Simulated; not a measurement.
# K2Lu (element-swapped structure): how the settings move a single-point run

Question: which choices in the input matter for K2Lu (element-swapped structure)?

Computed with an electronic-structure code (reference: DFT PBE, plane waves, PAW, scalar-relativistic, no spin polarisation, unless a step's input says otherwise).

2 further runs of the same task are left out: 2 for a known fault of the program.

## Step 1: The structure to begin with

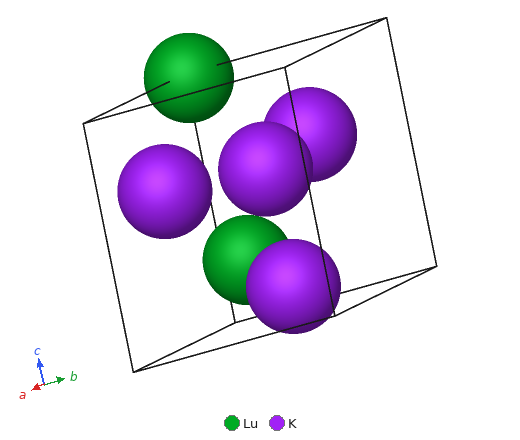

The starting structure, seen slightly off an axis (lutetium green, potassium purple).

Structure file:

```cif
data_structure
_symmetry_space_group_name_H-M 'P 1'
_symmetry_Int_Tables_number 1
_cell_length_a 6.5563
_cell_length_b 6.5493
_cell_length_c 6.4479
_cell_angle_alpha 59.823
_cell_angle_beta 59.998
_cell_angle_gamma 60.298
_cell_volume 195.95
loop_
_atom_site_label
_atom_site_type_symbol
_atom_site_fract_x
_atom_site_fract_y
_atom_site_fract_z
_atom_site_occupancy
Lu1 Lu 0.01431 0.02166 0.98185 1
Lu2 Lu 0.23989 0.24459 0.24458 1
K1 K 0.65037 0.63035 0.60508 1
K2 K 0.13174 0.59678 0.64730 1
K3 K 0.61565 0.63122 0.12560 1
K4 K 0.62648 0.12294 0.62436 1
```

## Step 2: Reference

input.yaml

```yaml
crystal:
  lattice:
    - [-0.03091716, 4.62838626, 4.64350692]
    - [4.62834872, -0.021146, 4.63373477]
    - [4.56414002, 4.5544064, 0.0430627]
  atoms:
    - { symbol: Lu, position: [0.014308, 0.02166, 0.981854] }
    - { symbol: Lu, position: [0.239893, 0.244589, 0.244577] }
    - { symbol: K, position: [0.650371, 0.630347, 0.605075] }
    - { symbol: K, position: [0.131736, 0.59678, 0.647297] }
    - { symbol: K, position: [0.615646, 0.631223, 0.125605] }
    - { symbol: K, position: [0.626481, 0.122939, 0.62436] }
kpoints:
  mp_grid: { grid: [4, 4, 4], shift: [0.5, 0.0, 0.5] }
magnetization:
  spin_polarized: false
scf:
  occupations: { method: fermi_dirac }
hamiltonian:
  pseudopotentials: { kind: paw }
  xc: pbe
basis:
  ecutwfc: 420
output:
  forces: true
  stress: true
  eigenvalues: true
```

Run with:

```console
$ dft run input.yaml --threads 1 --pin off --max-ram 2560MiB --backend cpu --events-out ev --progress --plain --runs-dir out
```

What it wrote, shortened:

```text
Warning: RAYON_NUM_THREADS=1 ignored (pool sized by the plan → 1); use --threads N
[...]
Pseudopotentials: kind: paw
Pseudopotential: Lu, paw, valence charge 25, recommended cutoff 420 eV (normal), Lu.paw
Pseudopotential: K, paw, valence charge 9, recommended cutoff 420 eV (normal), K.paw
Functional definition: PBE
[...]
Crystal: 6 atoms, lattice volume = 195.946 Å³
Basis set: ecut = 420 eV, 3811 PW (Γ), exchange–correlation on 90×90×90 points (8 copies of the dense FFT grid, shifted against one another)
Bands: 52, of which v1, the nominal top of the filled ones, is band 43 counted from 1 (42 counted from 0)
Symmetry: 1 space group operations
Space group: P1 (ITA 1), of the structure as read, at distance tolerance 5.8e-5 Å
k-points: 32 of 64 (time reversal used)
[...]
SCF iter   1: F=—  HF=-35610.076240 eV  |F-HF|=—  |Δ(HF+E_count)|=         —  Δρ=2.31e-3  dr2=1.44e-2  ethr=1.77e-3  ⟨swp⟩=12.6  Hψ=7914  notcnv=0
[...]
SCF iter  10: F=-35610.073455 eV  HF=-35610.073455 eV  |F-HF|=4.04e-8  |Δ(HF+E_count)|=   2.50e-7  Δρ=2.35e-6  dr2=2.06e-8  ethr=1.16e-10  ⟨swp⟩=6.8  Hψ=11591  notcnv=0
[...]
SCF converged after 10 iterations
Free energy (F): -35610.073455 eV
[...]
E sigma→0 (E₀):  -35609.932500 eV
Entropy (-TS):   -0.281909 eV (-46.985 meV/atom)
Fermi energy:    8.548397 eV
[...]
--- Forces (eV/Å), atoms counted from 1 ---
  atom   1  Lu    -0.18764546     0.05737570    -0.44849744
  atom   2  Lu     0.09771069     0.28720905     0.08750435
  atom   3  K      0.03554484    -0.17360022    -0.09592181
  atom   4  K      0.13543983    -0.17816789     0.37358217
  atom   5  K      0.05427798    -0.06340731    -0.08353510
  atom   6  K     -0.13533109     0.07059747     0.16686226
[...]
--- Stress (GPa, compression-positive) ---
        7.310686      -0.354937      -0.157677
       -0.354937       7.366409      -0.311334
       -0.157677      -0.311335       7.374530
  P = ⅓ Tr σ = 7.3505 GPa (73.505 kbar)
--- Band table (eV; the first three rows and the last of 32) ---
[...]
```

Wall time 21 s (1 thread of Intel Xeon Platinum 8488C (Sapphire Rapids), shared host); peak memory 0.6 GiB.

## Step 3: Variant: xc rpbe

input.yaml, as its differences from that of step 2:

```diff
@@ -20,3 +20,3 @@
   pseudopotentials: { kind: paw }
-  xc: pbe
+  xc: rpbe
 basis:
```

Run with:

```console
$ dft run input.yaml --threads 1 --pin off --max-ram 2560MiB --backend cpu --events-out ev --progress --plain --runs-dir out
```

What it wrote, shortened:

```text
Warning: RAYON_NUM_THREADS=1 ignored (pool sized by the plan → 1); use --threads N
[...]
[... 3 set-up lines as earlier in the session ...]
Functional definition: RPBE
[...]
Crystal: 6 atoms, lattice volume = 195.946 Å³
Basis set: ecut = 420 eV, 3811 PW (Γ), exchange–correlation on 90×90×90 points (8 copies of the dense FFT grid, shifted against one another)
Bands: 52, of which v1, the nominal top of the filled ones, is band 43 counted from 1 (42 counted from 0)
[... 2 set-up lines as earlier in the session ...]
k-points: 32 of 64 (time reversal used)
[...]
SCF iter   1: F=—  HF=-35651.261519 eV  |F-HF|=—  |Δ(HF+E_count)|=         —  Δρ=2.98e-3  dr2=2.10e-2  ethr=1.77e-3  ⟨swp⟩=12.6  Hψ=7900  notcnv=0
[...]
SCF iter  11: F=-35651.263217 eV  HF=-35651.263217 eV  |F-HF|=7.71e-10  |Δ(HF+E_count)|=   1.69e-9  Δρ=2.05e-6  dr2=8.81e-9  ethr=4.62e-11  ⟨swp⟩=6.0  Hψ=7930  notcnv=0
[...]
SCF converged after 11 iterations
Free energy (F): -35651.263217 eV
[...]
E sigma→0 (E₀):  -35651.121111 eV
Entropy (-TS):   -0.284214 eV (-47.369 meV/atom)
Fermi energy:    8.697261 eV
[...]
--- Forces (eV/Å), atoms counted from 1 ---
  atom   1  Lu    -0.20147870     0.05670616    -0.48691544
  atom   2  Lu     0.10507923     0.30435285     0.10698029
  atom   3  K      0.03948991    -0.18141148    -0.09639315
  atom   4  K      0.14257002    -0.18422855     0.39000256
  atom   5  K      0.05929620    -0.06950434    -0.08972797
  atom   6  K     -0.14495658     0.07408702     0.17605076
[...]
--- Stress (GPa, compression-positive) ---
        8.768673      -0.359978      -0.166789
       -0.359978       8.815901      -0.319061
       -0.166789      -0.319061       8.824914
  P = ⅓ Tr σ = 8.8032 GPa (88.032 kbar)
--- Band table (eV; the first three rows and the last of 32) ---
[...]
```

It took 22 s on 1 thread of Intel Xeon Platinum 8488C (Sapphire Rapids), shared host; peak memory 0.6 GiB.

Total energies don't compare across a change of functional; the pressure goes from 7.4 to 8.8 GPa and the largest force goes from 0.49 to 0.53 eV/Å. At this fixed cell a higher pressure means that this functional prefers a larger volume than the reference.

## Step 4: Changing settings: mp_grid.shift [0.5, 0.5, 0.5], n_extra_bands 8, ecutrho_ratio 6

input.yaml, as its differences from that of step 2:

```diff
@@ -13,3 +13,3 @@
 kpoints:
-  mp_grid: { grid: [4, 4, 4], shift: [0.5, 0.0, 0.5] }
+  mp_grid: { grid: [4, 4, 4], shift: [0.5, 0.5, 0.5] }
 magnetization:
@@ -18,2 +18,3 @@
   occupations: { method: fermi_dirac }
+  n_extra_bands: 8
 hamiltonian:
@@ -23,2 +24,3 @@
   ecutwfc: 420
+  ecutrho_ratio: 6
 output:
```

Run with:

```console
$ dft run input.yaml --threads 1 --pin off --max-ram 2560MiB --backend cpu --events-out ev --progress --plain --runs-dir out
```

What it wrote, shortened:

```text
Warning: RAYON_NUM_THREADS=1 ignored (pool sized by the plan → 1); use --threads N
scf.n_extra_bands = 8 over 43 filled bands (N_el = 86.0): the run solves 51 bands
[...]
[... 4 set-up lines as earlier in the session ...]
[...]
Crystal: 6 atoms, lattice volume = 195.946 Å³
Basis set: ecut = 420 eV, 3811 PW (Γ), exchange–correlation on 108×108×108 points (8 copies of the dense FFT grid, shifted against one another)
Bands: 51, of which v1, the nominal top of the filled ones, is band 43 counted from 1 (42 counted from 0)
[... 2 set-up lines as earlier in the session ...]
k-points: 32 of 64 (time reversal used)
[...]
SCF iter  10: F=-35610.078323 eV  HF=-35610.078323 eV  |F-HF|=3.16e-8  |Δ(HF+E_count)|=   3.56e-7  Δρ=2.49e-6  dr2=2.40e-8  ethr=1.16e-10  ⟨swp⟩=7.1  Hψ=11813  notcnv=0
[...]
SCF converged after 10 iterations
Free energy (F): -35610.078323 eV
[...]
E sigma→0 (E₀):  -35609.941385 eV
Entropy (-TS):   -0.273877 eV (-45.646 meV/atom)
Fermi energy:    8.543296 eV
[...]
--- Forces (eV/Å), atoms counted from 1 ---
  atom   1  Lu    -0.18559793     0.06084019    -0.44859426
  atom   2  Lu     0.09696305     0.28708132     0.08693932
  atom   3  K      0.03653786    -0.17431740    -0.09745141
  atom   4  K      0.13452682    -0.18041662     0.37439939
  atom   5  K      0.05378839    -0.06381644    -0.08366194
  atom   6  K     -0.13622214     0.07063697     0.16836056
[...]
--- Stress (GPa, compression-positive) ---
        7.292969      -0.382918      -0.180790
       -0.382918       7.414519      -0.337471
       -0.180790      -0.337471       7.351401
  P = ⅓ Tr σ = 7.3530 GPa (73.530 kbar)
--- Band table (eV; the first three rows and the last of 32) ---
[...]
```

Wall time 18 s (1 thread of Intel Xeon Platinum 8488C (Sapphire Rapids), shared host); peak memory 0.65 GiB.

Changing the k-point mesh, band count and numerical grids moves the energy by -0.8 meV/atom.

## Step 5: All runs together

```
                                                               run     ending   energy change  pressure (GPa)  gap (eV)  force (eV/Å)  cycles  time
                                                         reference  converged               0             7.4      0.00          0.49      10  21 s
                                                        1: xc rpbe  converged  not comparable             8.8      0.00          0.53      11  22 s
2: mp_grid.shift [0.5, 0.5, 0.5], n_extra_bands 8, ecutrho_ratio 6  converged   -0.8 meV/atom             7.4      0.00          0.49      10  18 s
```

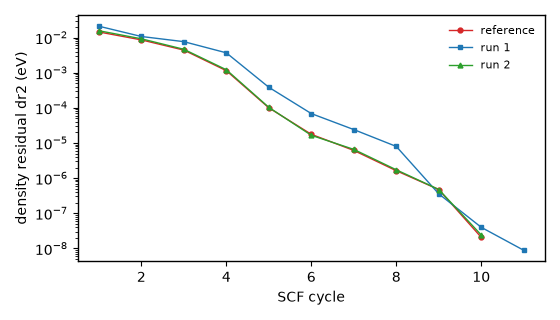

Residual by cycle in the longest SCF loop of each run; runs are numbered as in the table.

**Reading.** «mp_grid.shift [0.5, 0.5, 0.5], n_extra_bands 8, ecutrho_ratio 6» moves the energy by -0.8 meV/atom. The pressure spans 7.4 to 8.8 GPa over the reference and the converged variants.

The reference is no final answer either: the structure is made up and not relaxed.
